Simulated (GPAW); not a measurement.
# Carbon nanotube (3, 3); a C-C pair replaced by B-B: one junction, three ways to compute it

The conductance of a carbon nanotube (3, 3); a C-C pair replaced by B-B at zero bias, for electrons of each energy, on one geometry (GPAW), by PBE and SZP basis; PBE and SZ basis; RPBE and SZP basis. SZ, SZP and DZP are atomic-orbital bases of growing size. The atoms stand where they were built, without relaxation. Both spins are treated alike.

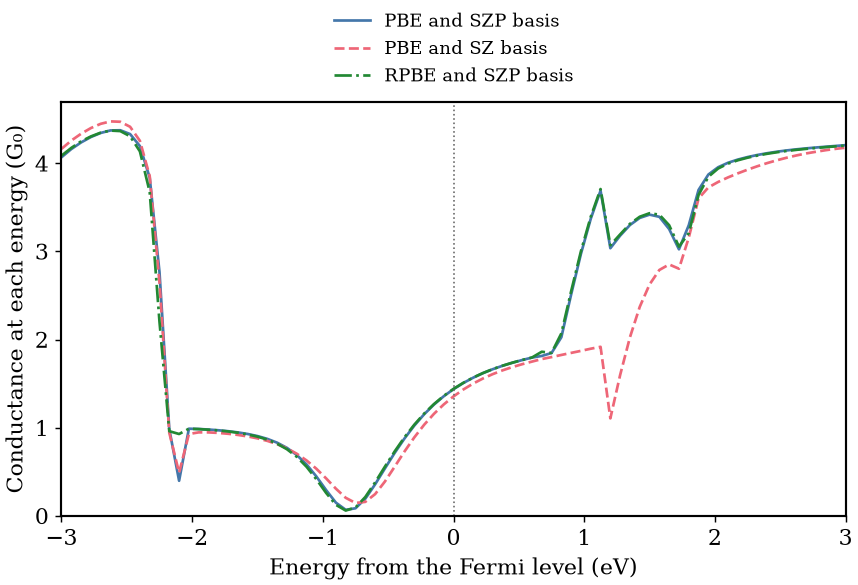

```
               run  conductance at the Fermi level (G₀ = 2e²/h)
 PBE and SZP basis                                         1.44
  PBE and SZ basis                                         1.35
RPBE and SZP basis                                         1.44
```

At the Fermi level the conductances lie within 7 % of each other. The largest difference from the first one anywhere in the window is 1.9 G₀. Peaks and dips narrower than the step between energies can be missed or misdrawn.

Measured cost of this study's runs, whether or not they are used above (GPAW, transmission, BC71, 144 atoms, k-mesh 1×1×3, transverse mesh 1×1), all on 1 thread of Arm Neoverse V1, shared host:

| level | basis | wall time |
| --- | --- | --- |
| PBE, LCAO | szp(dzp) | 22 min |
| PBE, LCAO | sz(dzp) | 3.8 min |
| RPBE, LCAO | szp(dzp) | 22 min |
